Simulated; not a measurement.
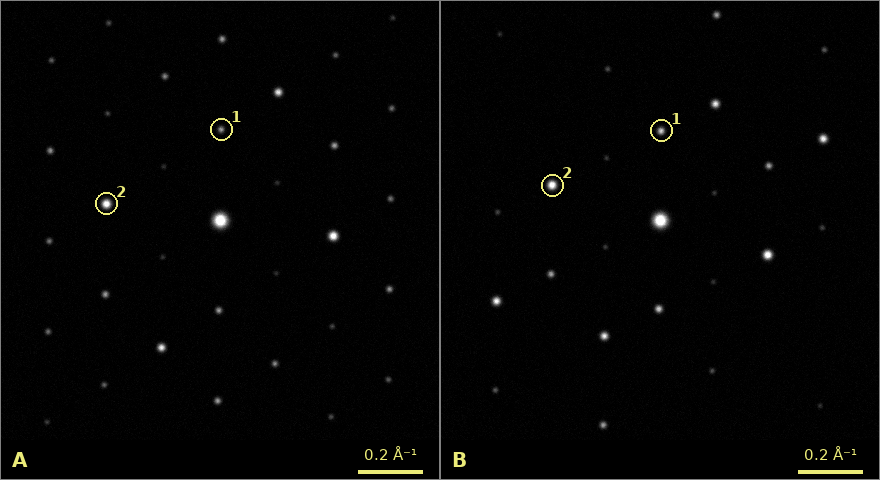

Kinematic electron diffraction patterns (120 kV, B = 0.5 Å², same scale) along [011] of the run's own cell, for the start and the end of one relaxation of Ag3BiSe2 with DFT, PAW plane waves, pbe. k mesh 6×6×4. The start is a generated model structure, and the relaxation ends in the nearest stationary point of its symmetry, not necessarily the ground state. Spot 1 is -1 1 -1 and spot 2 is -1 -1 1 in both.

Start structure:

```
Bi Ag Se
1.0
     0.00000    4.27468    0.00000
     8.05749   -2.13734    0.00000
     3.36642    0.00000   -8.08332
Bi Ag Se
2 6 4
Direct
  0.13690 0.27380 0.95420
  0.86310 0.72620 0.04580
  0.59030 0.18060 0.36150
  0.40970 0.81940 0.63850
  0.05660 0.11320 0.60050
  0.94340 0.88680 0.39950
  0.68910 0.37820 0.55850
  0.31090 0.62180 0.44150
  0.52200 0.04400 0.77040
  0.47800 0.95600 0.22960
  0.19450 0.38900 0.31520
  0.80550 0.61100 0.68480
```

Which pattern belongs to the start structure, and which to the relaxed one?

A is the start: its cell gives d(1) = 3.515 Å, d(2) = 2.775 Å and an angle of 82.7°. B is the relaxed structure, with d(1) = 3.571 Å (+1.6 %), d(2) = 2.805 Å (+1.1 %) and 72.8°.

Name reflections whose intensity changes strongly on relaxation.

2 -2 2, 1 -3 3 fade out of sight; 0 3 -3 goes from 2.9 to 54 % of the strongest spot; 1 -1 1 goes from 9.2 to 26 % of the strongest spot.

Summarise the relaxation behind the change.

The volume changed by +4.2 % to 24.19 Å³ an atom; with the mean shift removed, the atoms moved by up to 1.89 Å relative to the cell (Se most); the space group stayed C2/m (No. 12); the free energy fell by 300 meV an atom. Relaxed cell: a = 4.057 Å, b = 7.242 Å, c = 10.497 Å, α = 79.08°, β = 90.00°, γ = 106.27°.

Run time: the run behind this (12 atoms in its input) needed 36 min of wall time on 2 threads of Arm Neoverse V2, with a peak memory of 1.5 GiB. Launch command: `dft run input.yaml --threads 2 --pin off --max-ram 2560MiB --backend cpu --events-out ev --progress --plain --runs-dir out`. The host was shared, so the time is rough. The program was a development build.
